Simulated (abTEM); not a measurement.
# Diffracted beams against thickness: RbCl along [110]

RbCl, cubic, space group Pm3̄m (No. 221); a = 3.995 Å. A parallel beam of 300 keV electrons enters along [110]; the intensities behind ever thicker crystals come from a multislice simulation (abTEM) with the atoms at rest. Each diffracted beam stands for itself alone; its equivalents by symmetry are as strong.

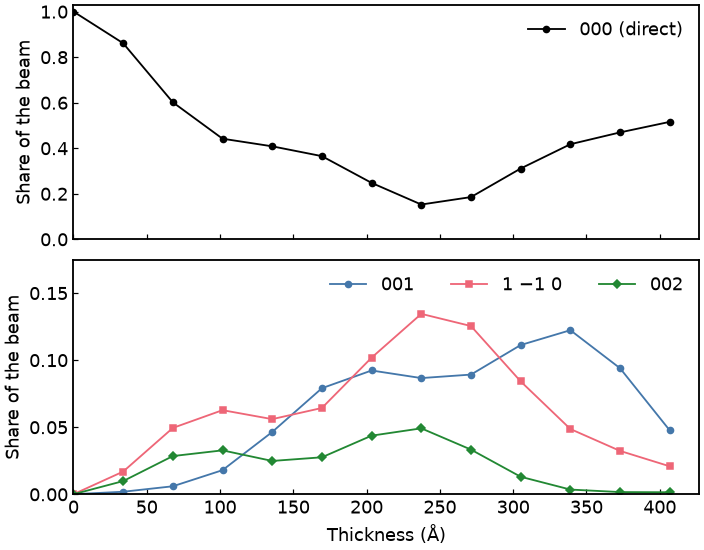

The direct beam falls to 15 % near 237 Å and is back at 52 % near 407 Å. This swing comes from repeated scattering: what leaves the direct beam returns to it further down. The strongest diffracted beam, 1 −1 0, reaches 13.4 % at 237 Å. The potential includes the change by bonding. With free atoms instead, the largest difference among the thicknesses shown is on 000 at 373 Å: 54.8 instead of 46.9 %. The points lie 34 Å apart, so quicker swings would not show. This is not the usual form of RbCl, which has the space group Fm3̄m.

Run time: 6.8 s on 1 thread of Arm Neoverse V2, shared host (abTEM, diffraction pattern, RbCl).
